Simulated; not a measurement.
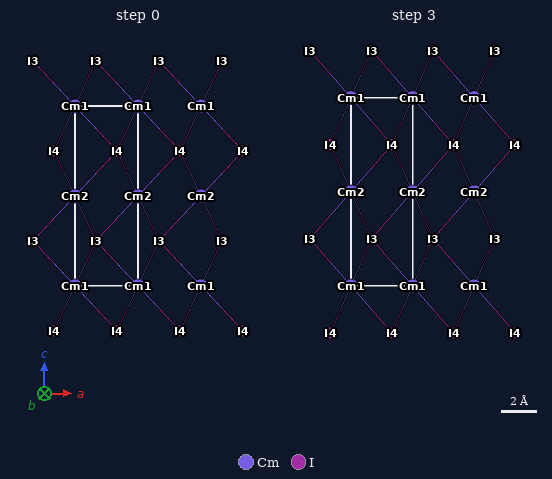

The structure of crystalline CmI (built on the LaI-type type) (coarse preliminary run) before (left) and after (right) a relaxation, at one scale.

A ball-and-stick model of the cell of the calculation, repeated 2 × 1 × 1 with one cell outlined, seen along the b axis.

These are results of DFT PBEsol, scalar-relativistic, plane waves, PAW, not measurements.

Input
```yaml
crystal:
  lattice:
    - [4.1965331649, -1.0e-10, 0.0]
    - [-2.0982665824, 3.6343043286, 0.0]
    - [0.0, 0.0, 10.3727773332]
  atoms:
    - { symbol: Cm, position: [0.0, 0.0, 0.0], spin: 7.36 }
    - { symbol: Cm, position: [0.0, 0.0, 0.5], spin: 7.36 }
    - { symbol: I, position: [0.3333333333, 0.6666666667, 0.25] }
    - { symbol: I, position: [0.6666666667, 0.3333333333, 0.75] }
basis:
  ecutwfc: 420
  ecutrho_ratio: 4
kpoints:
  mp_grid: { grid: [6, 6, 2] }
hamiltonian:
  xc: pbesol
scf:
  occupations: { method: gaussian, width: 0.05 }
  lower_state_search: "off"
output:
  forces: true
  stress: true
  eigenvalues: true
  populations: true
magnetization:
  spin_polarized: true
relax:
  f_tol: 0.04
  max_steps: 40
  cell: { stress_tol: 0.4, fix: [volume] }
checkpoint:
  read: start.run
  write: ck
  compress: false
  write_wavefunctions: false
  write_every: 100000
```

Run as
```bash
dft run input.yaml --threads 4 --pin off --max-ram 4096MiB --backend cpu --events-out ev --progress --plain --runs-dir out
```

Q: Summarise the run.

A: The atoms keep their places relative to the cell (all moves are under 0.005 Å). The drawn cell changes at constant volume: a = b 4.197 → 4.102 Å (−2.3 %), c 10.373 → 10.857 Å (+4.7 %). Near-neighbour distances that change, for instance: Cm1–I3 3.549 → 3.602 Å. Bond angles that change, for instance: Cm1–I3–Cm2 93.9° → 97.8°, I3–Cm1–I3 72.5° → 69.4°, Cm1–I3–Cm1 72.5° → 69.4°. The space group stays P6_3/mmc (No. 194). The energy falls by 55.9 meV per cell of the calculation in 2 accepted moves (3 points after the start). All forces vanish by symmetry, so only the cell relaxes. Pressure: −6.41 GPa at the start and −6.32 GPa at the end. The SCF was repeated once at an unchanged geometry on a basis and grid sized afresh for the cell, which shifted the energy by 0.3 meV per cell of the calculation at most. The run may lie on a higher electronic state than the lowest, so the end point isn't shown to be the ground-state structure.

A run of the PBEsol fixed-volume relaxation behind this (4 atoms in its input) took 8.6 s (wall time) on 4 threads of Intel Xeon 6975P-C (Granite Rapids), with a peak memory of 0.67 GiB. The host was shared with other jobs. The program was a development build.
